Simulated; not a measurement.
## WH6O4: geometry relaxation

- system: WH6O4
- method: RHF/def2-SVP

The input holds or restrains some coordinates. It belongs to a series of runs on one base structure; here: pulled along the bonds that form and break, towards end A. Figures and captions count atoms from 1; the log counts them from 0 in places.

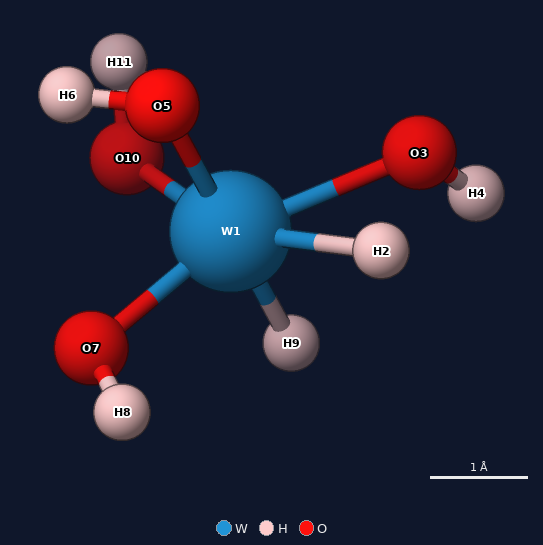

Fig. 1: The structure as given in the input (ball-and-stick view, seen at a tilt; atoms are numbered from 1 in the order of the input). Sticks mark near contacts. Bond lengths as drawn: H–O 1.01 Å, H–W 1.72 to 1.92 Å and O–W 1.94 to 2.14 Å.

The input:
```yaml
crystal:
  periodic: [false, false, false]
  atoms:
    - { symbol: W, position_ang: [0.0, 0.0, 0.0] }
    - { symbol: H, position_ang: [0.7888, 0.0, 1.7505] }
    - { symbol: O, position_ang: [1.9156, 0.0, 0.9539] }
    - { symbol: H, position_ang: [2.2528, -0.9519, 0.9343] }
    - { symbol: O, position_ang: [0.0, 1.94, 0.0] }
    - { symbol: H, position_ang: [-0.6343, 2.2771, -0.71] }
    - { symbol: O, position_ang: [-1.94, 0.0, 0.0] }
    - { symbol: H, position_ang: [-2.2771, -0.1263, 0.9437] }
    - { symbol: H, position_ang: [0.0, -1.72, 0.0] }
    - { symbol: O, position_ang: [0.0, 0.0, -1.94] }
    - { symbol: H, position_ang: [0.5278, 0.7924, -2.2771] }
basis:
  gaussian: { orbitals: def2-SVP }
hamiltonian:
  xc: hf
relax:
  f_tol: 0.15
  max_steps: 25
  restrain:
    - { distance: [1, 2], at: 2.21, k: 30.0 }
    - { distance: [0, 1], at: 1.72, k: 30.0 }
    - { distance: [0, 2], at: 1.94, k: 30.0 }
```

Launch command:
```bash
dft run input.yaml --threads 2 --pin off --max-ram 3072MiB --backend cpu --events-out ev --progress --plain --runs-dir out
```

What the program printed:
```
The last accepted step is kept in [file] (removed where the run ends without a failure and the disk answers)
Engine: dft, aarch64-unknown-linux-gnu
Functional definition: HF
  exchange = exact_x
  correlation = 0
1244 factors; integrals over basis functions are off by at most 2.5e-4 eV
mean field evaluation 1: about -10025.1006 eV, gradient 7.7e1 eV
mean field evaluation 2: about -10025.3005 eV, gradient 7.7e1 eV
mean field evaluation 4: about -10037.6153 eV, gradient 8.6e0 eV
mean field evaluation 8: about -10038.0092 eV, gradient 1.3e0 eV
mean field evaluation 16: about -10038.1963 eV, gradient 4.3e-1 eV
mean field evaluation 32: about -10037.8288 eV, gradient 1.1e1 eV
mean field evaluation 64: about -10037.7784 eV, gradient 1.9e0 eV
mean field evaluation 96: about -10038.0236 eV, gradient 3.4e-1 eV
mean field evaluation 128: about -10035.8907 eV, gradient 1.2e1 eV
mean field evaluation 160: about -10022.4108 eV, gradient 8.3e0 eV
mean field evaluation 192: about -10036.4694 eV, gradient 7.0e-1 eV
mean field evaluation 224: about -10034.6164 eV, gradient 2.0e1 eV
mean field -10038.33000004 eV, -368.9018232770 hartree, gradient 2.8e-5 eV, S^2 0.000000; 2 other end points of the search recorded, 0 dependent functions left out
the calculation of the forces begins
reference -10038.33000004 eV, -368.9018232770 hartree; 26, 26 occupied and 92, 92 virtual orbitals, 1244 factors
relax step   1: F+E_penalty+E_count = -10038.33000004 eV  Δ(F+E_penalty+E_count) = +0.000e0 eV  max|allowed force component| = 4.042e0 eV/Å  E_restraint = 11.53472989 eV  max|allowed force component, restraints' pulls added| = 2.114e1 eV/Å  Δτ_max = 0.0000 Å  (336 SCF iters, accepted)
  distance H 1 - O 2 = 1.3799 Å
  distance W 0 - H 1 = 1.9200 Å
  distance W 0 - O 2 = 2.1400 Å
these checks for a lower state are left out or cut short: starts, cluster_reference, orbital_swaps, neighbouring_geometries, increment
1244 factors; integrals over basis functions are off by at most 3.5e-4 eV
mean field -10039.85955393 eV, -368.9580333456 hartree, gradient 2.5e-5 eV, S^2 0.000000; 0 other end points of the search recorded, 0 dependent functions left out
[... from here on the field's lines of each further geometry are left out, up to the last ...]
relax step   2: F+E_penalty+E_count = -10039.85955393 eV  Δ(F+E_penalty+E_count) = -1.530e0 eV  max|allowed force component| = 3.488e0 eV/Å  E_restraint = 4.41807986 eV  max|allowed force component, restraints' pulls added| = 1.702e1 eV/Å  Δτ_max = 0.1963 Å  (69 SCF iters, accepted)
relax step   3: F+E_penalty+E_count = -10041.23150358 eV  Δ(F+E_penalty+E_count) = -1.372e0 eV  max|allowed force component| = 2.520e0 eV/Å  E_restraint = 0.64404433 eV  max|allowed force component, restraints' pulls added| = 7.170e0 eV/Å  Δτ_max = 0.1949 Å  (52 SCF iters, accepted)
relax step   4: F+E_penalty+E_count = -10042.53332835 eV  Δ(F+E_penalty+E_count) = -1.302e0 eV  max|allowed force component| = 1.210e0 eV/Å  E_restraint = 0.03871123 eV  max|allowed force component, restraints' pulls added| = 1.456e0 eV/Å  Δτ_max = 0.1945 Å  (53 SCF iters, accepted)
relax step   5: F+E_penalty+E_count = -10043.14349698 eV  Δ(F+E_penalty+E_count) = -6.102e-1 eV  max|allowed force component| = 1.108e0 eV/Å  E_restraint = 0.04732767 eV  max|allowed force component, restraints' pulls added| = 8.786e-1 eV/Å  Δτ_max = 0.1947 Å  (50 SCF iters, accepted)
relax step   6: F+E_penalty+E_count = -10043.47076284 eV  Δ(F+E_penalty+E_count) = -3.273e-1 eV  max|allowed force component| = 1.474e0 eV/Å  E_restraint = 0.06013729 eV  max|allowed force component, restraints' pulls added| = 1.451e0 eV/Å  Δτ_max = 0.1952 Å  (45 SCF iters, accepted)
relax step   7: F+E_penalty+E_count = -10043.70909624 eV  Δ(F+E_penalty+E_count) = -2.383e-1 eV  max|allowed force component| = 1.658e0 eV/Å  E_restraint = 0.04541242 eV  max|allowed force component, restraints' pulls added| = 9.693e-1 eV/Å  Δτ_max = 0.1904 Å  (43 SCF iters, accepted)
relax step   8: F+E_penalty+E_count = -10043.90193649 eV  Δ(F+E_penalty+E_count) = -1.928e-1 eV  max|allowed force component| = 1.089e0 eV/Å  E_restraint = 0.05248131 eV  max|allowed force component, restraints' pulls added| = 8.621e-1 eV/Å  Δτ_max = 0.1971 Å  (43 SCF iters, accepted)
relax step   9: F+E_penalty+E_count = -10043.99848300 eV  Δ(F+E_penalty+E_count) = -9.655e-2 eV  max|allowed force component| = 1.088e0 eV/Å  E_restraint = 0.04990901 eV  max|allowed force component, restraints' pulls added| = 1.220e0 eV/Å  Δτ_max = 0.1945 Å  (47 SCF iters, accepted)
relax step  10: F+E_penalty+E_count = -10044.06253654 eV  Δ(F+E_penalty+E_count) = -6.405e-2 eV  max|allowed force component| = 7.803e-1 eV/Å  E_restraint = 0.03655792 eV  max|allowed force component, restraints' pulls added| = 6.892e-1 eV/Å  Δτ_max = 0.1999 Å  (45 SCF iters, accepted)
relax step  11: F+E_penalty+E_count = -10044.09654378 eV  Δ(F+E_penalty+E_count) = -3.401e-2 eV  max|allowed force component| = 1.144e0 eV/Å  E_restraint = 0.02210157 eV  max|allowed force component, restraints' pulls added| = 4.274e-1 eV/Å  Δτ_max = 0.1480 Å  (45 SCF iters, accepted)
relax step  12: F+E_penalty+E_count = -10044.12763573 eV  Δ(F+E_penalty+E_count) = -3.109e-2 eV  max|allowed force component| = 9.246e-1 eV/Å  E_restraint = 0.02403379 eV  max|allowed force component, restraints' pulls added| = 5.653e-1 eV/Å  Δτ_max = 0.1101 Å  (46 SCF iters, accepted)
relax step  13: F+E_penalty+E_count = -10044.15309515 eV  Δ(F+E_penalty+E_count) = -2.546e-2 eV  max|allowed force component| = 8.784e-1 eV/Å  E_restraint = 0.02566669 eV  max|allowed force component, restraints' pulls added| = 4.337e-1 eV/Å  Δτ_max = 0.1152 Å  (45 SCF iters, accepted)
relax step  14: F+E_penalty+E_count = -10044.13925912 eV  Δ(F+E_penalty+E_count) = +1.384e-2 eV  max|allowed force component| = 9.017e-1 eV/Å  E_restraint = 0.01998963 eV  max|allowed force component, restraints' pulls added| = 4.576e-1 eV/Å  Δτ_max = 0.1996 Å  (44 SCF iters, rejected (line search))
relax step  15: F+E_penalty+E_count = -10044.16806931 eV  Δ(F+E_penalty+E_count) = -1.497e-2 eV  max|allowed force component| = 9.703e-1 eV/Å  E_restraint = 0.02066977 eV  max|allowed force component, restraints' pulls added| = 1.874e-1 eV/Å  Δτ_max = 0.0966 Å  (44 SCF iters, accepted)
the calculation of the forces begins
reference -10044.17214563 eV, -369.1165181674 hartree; 26, 26 occupied and 92, 92 virtual orbitals, 1244 factors
relax step  16: F+E_penalty+E_count = -10044.17214563 eV  Δ(F+E_penalty+E_count) = -4.076e-3 eV  max|allowed force component| = 9.230e-1 eV/Å  E_restraint = 0.02306352 eV  max|allowed force component, restraints' pulls added| = 6.903e-2 eV/Å  Δτ_max = 0.0317 Å  (44 SCF iters, accepted)
  distance H 1 - O 2 = 2.2229 Å
  distance W 0 - H 1 = 1.7037 Å
  distance W 0 - O 2 = 1.9068 Å
1244 factors; integrals over basis functions are off by at most 5.5e-4 eV
mean field evaluation 384: about -10044.1721 eV, gradient 3.5e-3 eV
```

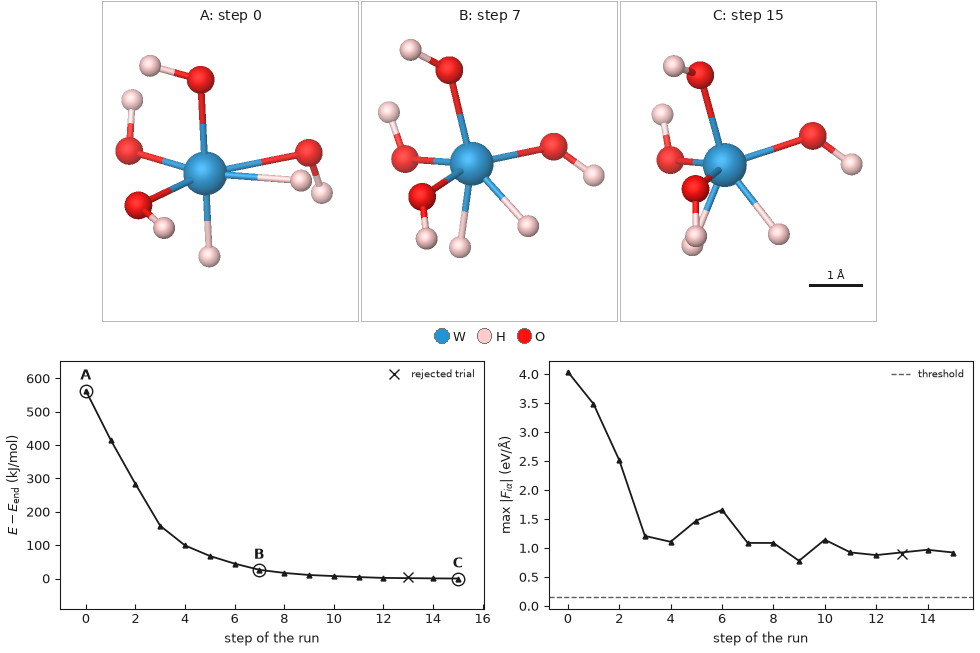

Fig. 2: Frames of the restrained relaxation (ball-and-stick view, seen at a tilt) above the curves, on which the letters mark them (the first geometry is step 0 here and step 1 in the log).

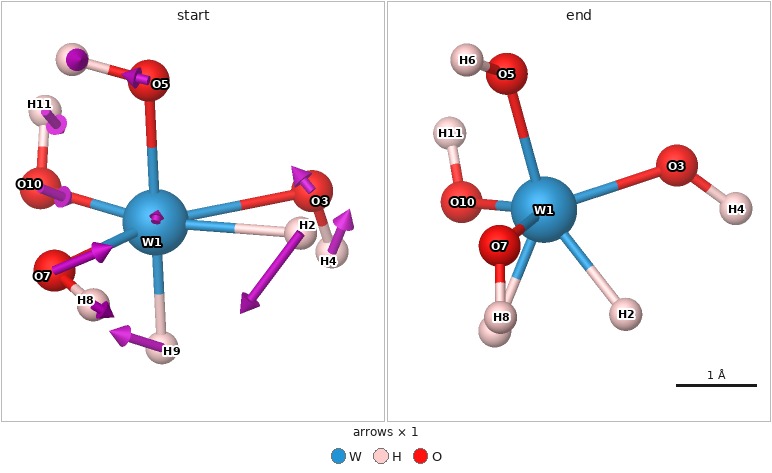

Fig. 3: Before (left) and after (right) the restrained relaxation, at one scale (ball-and-stick view, seen at a tilt). The pink arrows give the displacements, at true length. The energy falls by 563.7 kJ/mol in 15 geometry steps. Largest force component: 4 eV/Å at the start, 0.92 eV/Å at the end. The line search rejected the trial step at point 13 (counted from 0) and went back. The atom that moves furthest after the best rigid fit is H2 (1.33 Å). By element the largest moves are H 1.33 Å, O 0.90 Å, W 0.18 Å. Among the contacts that change: W1–O3 2.140 → 1.907 Å, W1–H2 1.920 → 1.704 Å, O7–H8 1.010 → 0.944 Å, O10–H11 1.010 → 0.950 Å. Among the angles that change: H2–W1–O5 90.0° → 141.9°, O5–W1–H9 180.0° → 140.9°, O7–W1–O10 90.0° → 128.6°. (Atoms are counted from 1 in the order of the input.)

```
mean field -10044.17214563 eV, -369.1165181674 hartree, gradient 1.3e-5 eV, S^2 0.000000; 1 other end points of the search recorded, 0 dependent functions left out
the calculation of the forces begins
reference -10044.17214563 eV, -369.1165181674 hartree; 26, 26 occupied and 92, 92 virtual orbitals, 1244 factors
Total energy: -10044.17214563 eV, -369.1165181674 hartree
Atom 0 at     0.116241     0.114813    -0.058494 Å, force     0.923030    -0.248996     0.779559 eV/Å
Atom 1 at     0.160888    -1.030862     1.201663 Å, force    -0.246463     0.149261    -0.222429 eV/Å
Atom 2 at     1.897989     0.224406     0.611653 Å, force    -0.591700     0.113658    -0.398838 eV/Å
Atom 3 at     2.345034    -0.402895     1.159473 Å, force    -0.051349     0.056804    -0.045019 eV/Å
Atom 4 at    -0.057969     1.990046    -0.380409 Å, force     0.036968    -0.034196    -0.050962 eV/Å
Atom 5 at    -0.847124     2.504344    -0.303504 Å, force    -0.018427     0.025242     0.027631 eV/Å
Atom 6 at    -1.592228     0.477304     0.760268 Å, force     0.022666    -0.042690     0.015129 eV/Å
Atom 7 at    -2.076930    -0.230322     1.154454 Å, force    -0.041287     0.021962     0.014451 eV/Å
Atom 8 at    -0.709635    -1.315530    -0.271417 Å, force    -0.061190    -0.043133    -0.065631 eV/Å
Atom 9 at     0.483643    -0.386944    -1.839504 Å, force    -0.011862    -0.027649    -0.043322 eV/Å
Atom 10 at     0.913691     0.266940    -2.378883 Å, force     0.039615     0.029736    -0.010569 eV/Å
Dipole moment:    -0.024885    -0.184781     0.108914 e Å
```

Trajectory as extended XYZ (Å, eV, eV/Å), 10 of the 16 frames kept, from step=1 to step=16:
```
11
Properties=species:S:1:pos:R:3:forces:R:3 step=1 energy=-10038.33000
W     0.0000    0.0000    0.0000   -0.4527   4.0425  -1.4392
H     0.7888    0.0000    1.7505    1.6622  -2.3083   0.1256
O     1.9156    0.0000    0.9539   -2.6130  -1.3994  -0.4228
H     2.2528   -0.9519    0.9343   -1.1754   2.3896   0.7461
O     0.0000    1.9400    0.0000   -1.4489   0.7239  -1.8522
H    -0.6343    2.2771   -0.7100    1.8304  -0.4619   2.2737
O    -1.9400    0.0000    0.0000    1.1775  -0.4880   3.8347
H    -2.2771   -0.1263    0.9437    0.5149   0.4217  -2.9569
H     0.0000   -1.7200    0.0000    0.6909  -0.8462  -0.1475
O     0.0000    0.0000   -1.9400    1.4231   0.2258  -1.2727
H     0.5278    0.7924   -2.2771   -1.6089  -2.2997   1.1112
11
Properties=species:S:1:pos:R:3:forces:R:3 step=3 energy=-10041.23150
W     0.1217    0.0549    0.1068    1.2283   1.4530  -0.5683
H     0.4186   -0.0557    1.8576   -2.2571  -0.7167  -0.1511
O     2.0352   -0.0098    0.6507   -2.4084  -1.4626  -1.9592
H     2.2487   -0.9146    0.9374    0.2006   1.2601  -0.0290
O     0.0021    1.9475   -0.0223   -0.5506  -0.4732  -1.3064
H    -0.6221    2.2870   -0.6829    0.6121   0.1801   1.0350
O    -1.8474   -0.0074    0.0663    2.1698  -0.3363   2.5198
H    -2.2820   -0.1246    0.9206    0.0117   0.0372  -1.0098
H     0.0161   -1.7140   -0.0018    0.1458   0.5183  -0.1335
O     0.0376   -0.0048   -1.9066    1.2133   0.2583   1.7127
H     0.5051    0.7528   -2.2704   -0.3655  -0.7184  -0.1102
11
Properties=species:S:1:pos:R:3:forces:R:3 step=4 energy=-10042.53333
W     0.1448    0.0945    0.0998    0.9875  -0.2012   0.5975
H     0.2293   -0.0978    1.8438   -1.1295  -0.6233   0.0433
O     1.9953   -0.0579    0.5282   -1.2098  -1.0689  -0.5703
H     2.2688   -0.8859    0.9423    0.1402   1.0123  -0.1523
O     0.0103    1.9413   -0.0806    0.0157   0.6306  -0.4950
H    -0.6330    2.3234   -0.6602   -0.1119   0.6305   0.1630
O    -1.7531   -0.0207    0.1666    0.8539   0.1034   1.0791
H    -2.2765   -0.1383    0.9444   -0.1920  -0.1628  -0.0762
H     0.0216   -1.6594   -0.0237    0.1468   0.3121  -0.2407
O     0.1217   -0.0194   -1.8250    0.7598  -0.0095  -0.3680
H     0.5044    0.7316   -2.2802   -0.2606  -0.6232   0.0197
11
Properties=species:S:1:pos:R:3:forces:R:3 step=6 energy=-10043.47076
W     0.1282    0.1610    0.0903    1.4740  -0.6191   0.3459
H     0.0914   -0.4344    1.7213   -0.2948  -0.5018  -0.4341
O     1.9529   -0.0685    0.5229   -0.9218   0.2289  -0.3260
H     2.3155   -0.7652    1.0542    0.0642   0.3093   0.0282
O     0.0495    2.0414   -0.2009   -0.6058   0.3336  -0.4607
H    -0.6491    2.5289   -0.6324    0.4901   0.0549   0.2305
O    -1.7139    0.0829    0.3409   -0.3693   0.2983   0.6983
H    -2.2730   -0.2290    1.0450    0.2814  -0.0053  -0.4538
H     0.0118   -1.5468   -0.1215   -0.1333   0.2086   0.0185
O     0.2414   -0.1579   -1.8184    0.1247  -0.1397   0.1185
H     0.4791    0.5989   -2.3460   -0.1093  -0.1676   0.2346
11
Properties=species:S:1:pos:R:3:forces:R:3 step=8 energy=-10043.90194
W     0.1429    0.1691    0.0719    1.0887  -0.7971   0.4823
H     0.0891   -0.7577    1.5088   -0.1473   0.0004  -0.4818
O     1.9716   -0.0146    0.5328   -0.7585   0.0962   0.0153
H     2.3799   -0.6082    1.1543   -0.1042   0.3768  -0.2431
O     0.0425    2.0692   -0.2775   -0.0850  -0.2276  -0.0410
H    -0.6188    2.6388   -0.6404    0.0752   0.0516   0.0169
O    -1.6932    0.2272    0.4468   -0.7101  -0.1896   0.8621
H    -2.2509   -0.3019    1.0240    0.6584   0.4896  -0.7039
H    -0.1531   -1.5064   -0.0791   -0.0355   0.2512  -0.0310
O     0.2827   -0.2493   -1.7920    0.0332   0.1214   0.0522
H     0.4410    0.5451   -2.2942   -0.0149  -0.1728   0.0720
11
Properties=species:S:1:pos:R:3:forces:R:3 step=9 energy=-10043.99848
W     0.1380    0.1383    0.0427    1.0882  -0.1218   0.6946
H     0.1054   -0.9015    1.3787   -0.2531   0.1067  -0.1530
O     1.9689    0.0087    0.5303   -0.4167  -0.2124   0.5556
H     2.3976   -0.4708    1.2471   -0.4507   0.5898  -0.8408
O     0.0325    2.0327   -0.3103   -0.1754   0.1651  -0.1526
H    -0.6260    2.6578   -0.5889    0.2265  -0.2701   0.1040
O    -1.6853    0.3239    0.5373   -0.4839  -0.7497   0.7898
H    -2.2169   -0.2997    1.0470    0.7009   0.7293  -0.6864
H    -0.2633   -1.4663   -0.1369   -0.3340  -0.3524  -0.0151
O     0.2894   -0.3008   -1.7991    0.1254   0.2776  -0.2708
H     0.4933    0.4890   -2.2927   -0.0270  -0.1620  -0.0253
11
Properties=species:S:1:pos:R:3:forces:R:3 step=11 energy=-10044.09654
W     0.1102    0.0775   -0.0225    1.1440  -0.2748   0.7988
H     0.1284   -1.0331    1.2739   -0.2844   0.1228  -0.3400
O     1.9146    0.0928    0.5887   -0.7892   0.3000  -0.5726
H     2.3507   -0.3202    1.3172   -0.1133  -0.0722  -0.0594
O     0.0181    1.9668   -0.3414   -0.1457   0.1430  -0.1125
H    -0.6770    2.5772   -0.5528    0.1371  -0.2608   0.1289
O    -1.6168    0.3943    0.7239    0.0715  -0.0048  -0.0859
H    -2.1057   -0.2583    1.2013    0.0450  -0.0410  -0.0587
H    -0.5620   -1.4518   -0.2804   -0.0460   0.2100  -0.0025
O     0.3811   -0.2946   -1.8736    0.1603   0.3051  -0.0773
H     0.6921    0.4607   -2.3791   -0.1793  -0.4274   0.3811
11
Properties=species:S:1:pos:R:3:forces:R:3 step=13 energy=-10044.15309
W     0.1135    0.1016   -0.0361    0.8784  -0.6072   0.3921
H     0.1736   -1.0335    1.2359   -0.2899   0.1557  -0.2027
O     1.9175    0.1710    0.5667   -0.4707   0.1020  -0.1253
H     2.3599   -0.3605    1.2149   -0.1472   0.1021  -0.2239
O    -0.0245    1.9775   -0.3550   -0.3520   0.4337  -0.0642
H    -0.7934    2.5407   -0.4080    0.4211  -0.3952   0.0961
O    -1.5936    0.4499    0.7571   -0.2806  -0.1376   0.1840
H    -2.0958   -0.2643    1.1255    0.0837   0.1954  -0.0474
H    -0.7100   -1.3508   -0.2625    0.1718   0.1619  -0.0160
O     0.4380   -0.3605   -1.8412    0.0298   0.1319  -0.0324
H     0.8486    0.3403   -2.3419   -0.0443  -0.1427   0.0396
11
Properties=species:S:1:pos:R:3:forces:R:3 step=14 energy=-10044.13926 accepted=F
W     0.1131    0.1265   -0.0512    0.9017   0.0106   0.8729
H     0.1600   -0.9911    1.2332   -0.2000  -0.0180  -0.3105
O     1.8971    0.2483    0.6185   -0.5972  -0.0994  -0.4637
H     2.3451   -0.4170    1.1220   -0.0635   0.1562  -0.0513
O    -0.0371    2.0073   -0.3442   -0.3961  -0.0085   0.0658
H    -0.8579    2.4798   -0.2922    0.1580   0.0419  -0.0113
O    -1.6072    0.4645    0.7695    0.1892   0.0524  -0.1183
H    -2.0886   -0.2519    1.1547    0.0168   0.0801  -0.0384
H    -0.7105   -1.2931   -0.3033   -0.1640  -0.1164   0.0934
O     0.4480   -0.3619   -1.8392    0.4576   0.0353  -0.4522
H     0.9716    0.1999   -2.4126   -0.3025  -0.1342   0.4136
11
Properties=species:S:1:pos:R:3:forces:R:3 step=16 energy=-10044.17215
W     0.1162    0.1148   -0.0585    0.9230  -0.2490   0.7796
H     0.1609   -1.0309    1.2017   -0.2465   0.1493  -0.2224
O     1.8980    0.2244    0.6117   -0.5917   0.1137  -0.3988
H     2.3450   -0.4029    1.1595   -0.0513   0.0568  -0.0450
O    -0.0580    1.9900   -0.3804    0.0370  -0.0342  -0.0510
H    -0.8471    2.5043   -0.3035   -0.0184   0.0252   0.0276
O    -1.5922    0.4773    0.7603    0.0227  -0.0427   0.0151
H    -2.0769   -0.2303    1.1545   -0.0413   0.0220   0.0145
H    -0.7096   -1.3155   -0.2714   -0.0612  -0.0431  -0.0656
O     0.4836   -0.3869   -1.8395   -0.0119  -0.0276  -0.0433
H     0.9137    0.2669   -2.3789    0.0396   0.0297  -0.0106
```

Key numbers:

```json
{"quantity": "outcome", "value": "converged under the restraints of the input"}
{"quantity": "total energy", "value": "−10044.1721 eV"}
{"quantity": "mean-field energy", "value": "−10044.1721 eV"}
{"quantity": "largest force (length of the vector) at the end, held atoms and coordinates included", "value": "1.234 eV/Å"}
{"quantity": "hardware", "value": "2 threads of Arm Neoverse V2, 24 GiB of memory available, shared host"}
{"quantity": "wall time", "value": "32 s (CPU time 61 s)"}
{"quantity": "peak memory", "value": "0.3 GiB"}
```
